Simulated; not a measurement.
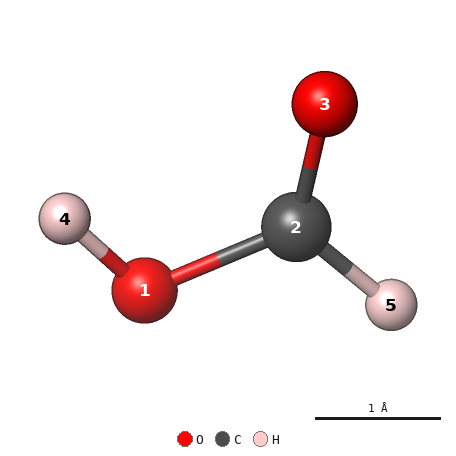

Orthographic view with a scale bar. The computed structure is the end point of a PBE0-D4/def2-TZVP optimisation. No frequency run is at hand to confirm it as a minimum.

Give an XYZ file in the frame of the picture: x to the right, y up, z towards the viewer, origin at the mean of the atomic positions.

```xyz
5
CH2O2
O   -0.80  -0.49  -0.25
C    0.42   0.02  -0.03
O    0.64   1.00   0.61
H   -1.44   0.08   0.19
H    1.18  -0.61  -0.52
```

The PBE0-D4/def2-TZVP relaxation behind this (5 atoms in its input) needed 1.8 s of wall time on 4 threads of AMD EPYC 9R45. The host was shared, and the program was a development build.
